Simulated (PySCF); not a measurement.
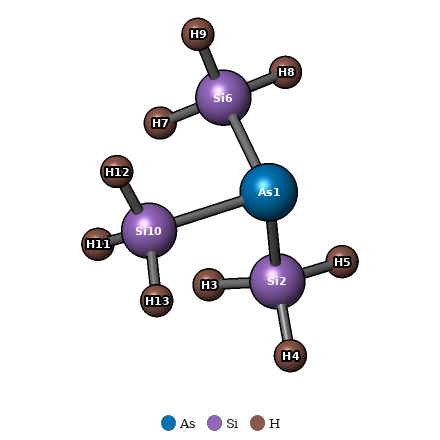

Si₃AsH₉. Vertical core-electron binding energies by ΔSCF (SCAN, pcX-2 on the ionised atom, pcseg-1 elsewhere, spin-free X2C; PySCF, at a PBE0-D3(BJ)/def2-SVP geometry (no frequency check)), gas phase, against the vacuum level. One atom of each kind was ionised; within a panel, areas follow the number of like atoms and 2j + 1 (2p levels are split by first-order spin-orbit coupling, an approximation), each panel is scaled alone, Gaussians of 0.4 eV full width. Only the regions named are shown.

Predict the Si 2p and Si 1s photoelectron lines.

| level | atoms | binding energy (eV) |
| --- | --- | --- |
| Si 2p1/2 | Si2, Si6, Si10 | 107.3 |
| Si 2p3/2 | Si2, Si6, Si10 | 106.7 |
| Si 1s | Si2, Si6, Si10 | 1846.4 |

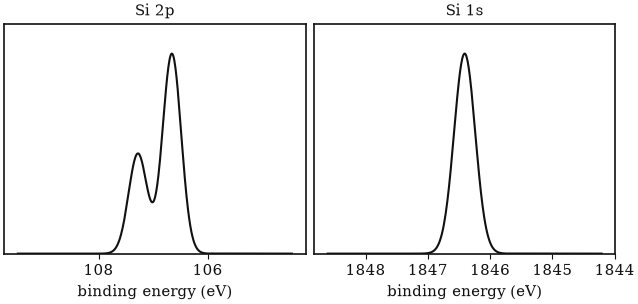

The PySCF run behind this (13 atoms in its input) needed 21 s on one thread of AMD EPYC, with a peak memory of 0.56 GiB. The host was shared with other jobs.
